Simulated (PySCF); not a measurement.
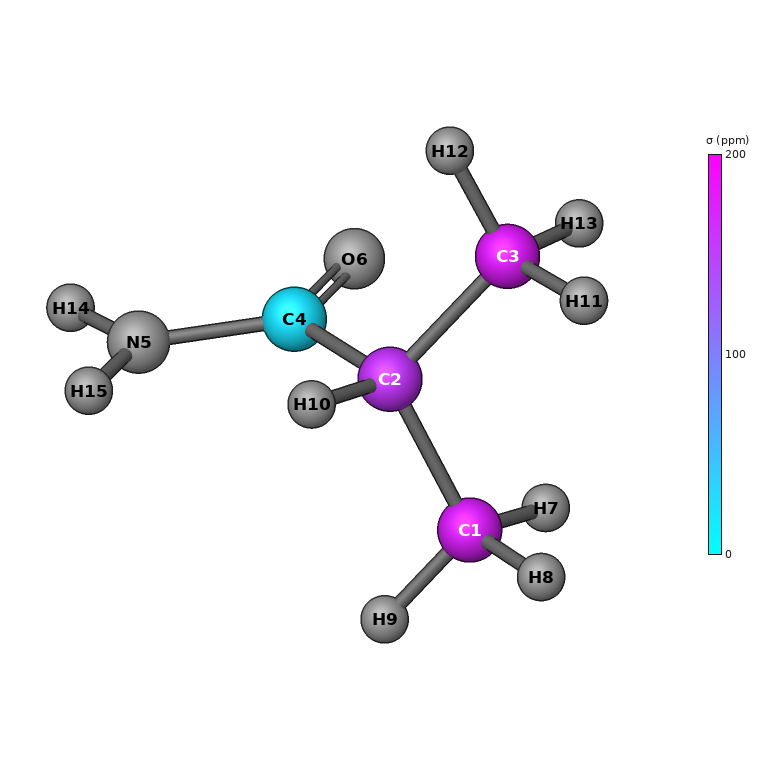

Atoms are coloured by their isotropic NMR shieldings (C only, the others grey). The geometry was computed by an optimisation with PBE0-D3(BJ)/def2-SVP. No frequency run is at hand to confirm it as a minimum. Level of theory: GIAO PBE0/aug-cc-pVDZ NMR shielding, non-relativistic, gas phase (PySCF 2.14.0).

Which C atom is the most shielded (lowest chemical shift)?

Answer. C3 (176.1 ppm).

Which C atom is the least shielded (highest chemical shift)?

Answer. C4 (22.2 ppm).

How wide is the range of C shifts?

Answer. 153.9 ppm.

List the isotropic NMR shieldings of the C atoms.

```tsv
atom	σ (ppm)
C1	173.7
C2	156.0
C3	176.1
C4	22.2
```

Time and hardware: the PBE0/aug-cc-pVDZ NMR shielding run behind this (15 atoms in its input) took 65 s (wall time) on one thread (processor not recorded).
